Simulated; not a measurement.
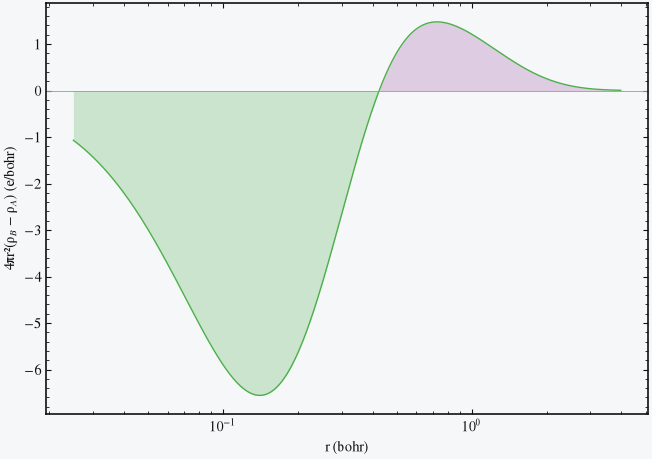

Two nuclei with the same 2 electrons, 1s2, were computed: He; N⁵⁺. Method: non-relativistic Kohn-Sham, exchange-only LDA, spin-polarised, spherical densities, point nucleus; computed with the in-house radial solver.

The plot shows the radial density of run B less that of run A; on the logarithmic r axis, areas aren't charges.

> Which run is A and which is B? Where does the charge move?

A is N⁵⁺; B is He. B holds 1.5 electrons more than A where the difference is positive (most at r = 0.72 bohr) and 1.5 electrons fewer where it is negative (most at r = 0.14 bohr), with no net change. The larger nuclear charge draws every shell in.

Time and hardware: of two timed runs behind this, the shorter took 0.19 s of wall time and the longer 0.34 s, on one thread (processor not recorded).
